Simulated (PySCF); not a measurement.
## ZnHSO: geometry relaxation

System: ZnHSO, multiplicity 2.
Method: PBE0-D3(BJ)/def2-SVP geometry optimisation, gas phase (PySCF 2.14.0).

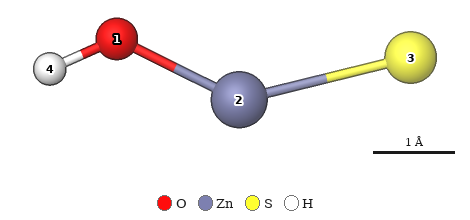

Fig. 1: The starting structure (ball-and-stick view, seen on its broad side; atoms are numbered from 1 in the order of the input). Sticks mark near contacts.

### Input
```
{"job": {"xc": "PBE0", "basis": "def2-SVP", "d3": "d3bj", "grid": 2, "kind": "geom", "shake": 0.01}, "charge": 0, "multiplicity": 2}
O     -1.092101    -0.221485     0.204241
Zn     0.596570    -0.085637     0.087173
S      2.125688     1.017672    -1.079077
H     -1.602396    -0.740694     0.777511
```

The first line tells a small driver script what to run in PySCF; the rest is the geometry in Å.

Run on 1 CPU thread, shared host.

Launch command:
```bash
OMP_NUM_THREADS=1 python <driver script> task.json out
```

### What the program printed
```
step   0  E = -2252.48890879  max force = 0.037491
step   1  E = -2252.49692919  max force = 0.008475
step   2  E = -2252.49907706  max force = 0.006153
step   3  E = -2252.50269753  max force = 0.005805
step   4  E = -2252.50292589  max force = 0.002333
step   5  E = -2252.50297187  max force = 0.000180
step   6  E = -2252.50297211  max force = 0.000114
optimisation converged
```

### Trajectory as extended XYZ (Å, eV, eV/Å), 7 frames, from step=0 to step=6
```
4
Properties=species:S:1:pos:R:3:forces:R:3 step=0 energy=-61293.34520
O    -1.0921   -0.2215    0.2042   -0.8830   0.6366  -0.7514
Zn    0.5966   -0.0856    0.0872    1.9278   0.8705  -0.9057
S     2.1257    1.0177   -1.0791   -0.0039  -0.3884   0.4216
H    -1.6024   -0.7407    0.7775   -1.0409  -1.1187   1.2355
4
Properties=species:S:1:pos:R:3:forces:R:3 step=1 energy=-61293.56345
O    -1.1680   -0.2286    0.2083    0.1792   0.1308  -0.1497
Zn    0.5744   -0.0014   -0.0028   -0.1351   0.4048  -0.4358
S     2.2373    0.9915   -1.0492   -0.0705  -0.2773   0.3015
H    -1.6160   -0.7915    0.8335    0.0264  -0.2582   0.2840
4
Properties=species:S:1:pos:R:3:forces:R:3 step=2 energy=-61293.62190
O    -1.1908   -0.2256    0.2025   -0.0638  -0.0490   0.0507
Zn    0.5356    0.0417   -0.0478   -0.0943   0.2914  -0.3164
S     2.2576    0.9671   -1.0198    0.0404  -0.1635   0.1805
H    -1.5746   -0.8134    0.8550    0.1177  -0.0789   0.0852
4
Properties=species:S:1:pos:R:3:forces:R:3 step=3 energy=-61293.72041
O    -1.2719   -0.2363    0.1947   -0.2107  -0.2046   0.2311
Zn    0.3851    0.1947   -0.2167   -0.0860   0.0125  -0.0211
S     2.3004    0.8763   -0.9062    0.2985   0.0819  -0.0788
H    -1.3857   -0.8648    0.9180   -0.0018   0.1102  -0.1312
4
Properties=species:S:1:pos:R:3:forces:R:3 step=4 energy=-61293.72663
O    -1.2829   -0.2437    0.1982   -0.0826  -0.0943   0.1099
Zn    0.3694    0.2090   -0.2346   -0.0306   0.0087  -0.0142
S     2.3147    0.8732   -0.8997    0.1200   0.0323  -0.0308
H    -1.3735   -0.8686    0.9260   -0.0068   0.0533  -0.0649
4
Properties=species:S:1:pos:R:3:forces:R:3 step=5 energy=-61293.72788
O    -1.2885   -0.2486    0.2013    0.0042  -0.0047   0.0092
Zn    0.3615    0.2162   -0.2443   -0.0043   0.0014  -0.0039
S     2.3239    0.8726   -0.8981    0.0039   0.0005  -0.0006
H    -1.3692   -0.8704    0.9309   -0.0037   0.0027  -0.0047
4
Properties=species:S:1:pos:R:3:forces:R:3 step=6 energy=-61293.72789
O    -1.2884   -0.2488    0.2018    0.0059   0.0008   0.0028
Zn    0.3612    0.2166   -0.2449   -0.0025   0.0000  -0.0021
S     2.3242    0.8725   -0.8986   -0.0011  -0.0004   0.0003
H    -1.3692   -0.8704    0.9315   -0.0023  -0.0004  -0.0009
```

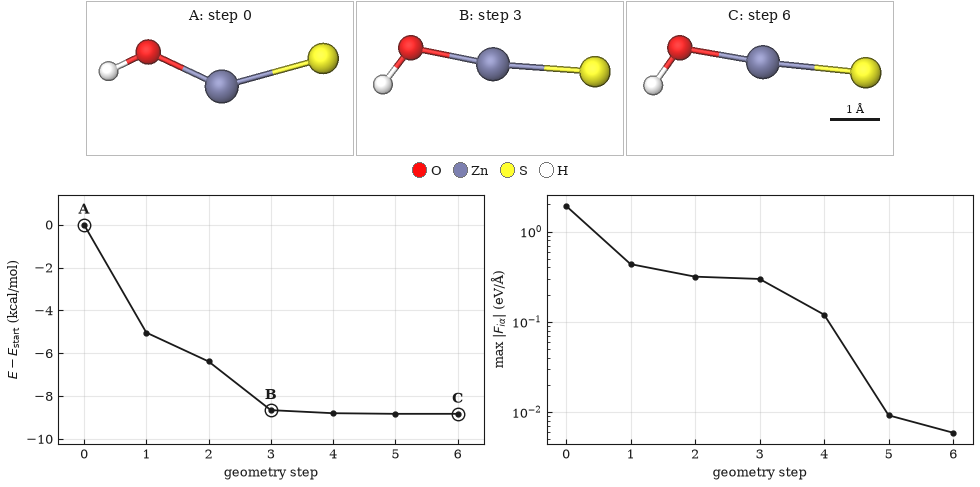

Fig. 2: Frames of the relaxation (ball-and-stick view, seen at a tilt) above the curves, on which the letters mark them (steps are counted from 0).

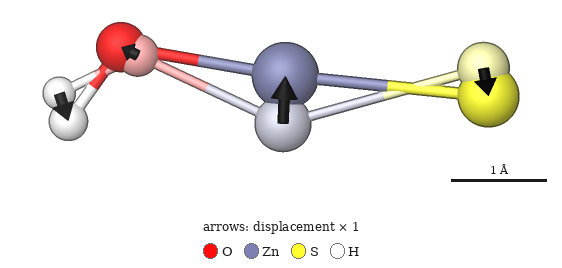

Fig. 3: Start (faint) and end (solid) with the displacements as black arrows, at true length (ball-and-stick view, seen at a tilt). The two geometries are laid on each other by the best rigid fit. Over 6 geometry steps the energy falls by 8.82 kcal/mol. Largest force component: 1.9 eV/Å at the start, 0.0059 eV/Å at the end. Zn2 moves most after the best rigid fit: 0.51 Å. Largest moves by element: Zn 0.51 Å, H 0.31 Å, S 0.30 Å, O 0.20 Å. Among the contacts that change: O1–Zn2 1.698 → 1.771 Å, Zn2–S3 2.217 → 2.170 Å, O1–H4 0.927 → 0.962 Å. Among the angles that change: O1–Zn2–S3 139.6° → 176.1°, Zn2–O1–H4 129.4° → 116.1°. (Atoms are counted from 1 in the order of the input.)

### Summary

- outcome: converged
- total energy: −2252.502972 hartree
- ⟨S²⟩: 0.753
- dipole moment: 1.58 D
- point group: Cs
- wall time: 21 s
- peak memory: 0.34 GiB

Hardware: one thread of Arm Neoverse V2. The machine was shared with other jobs.
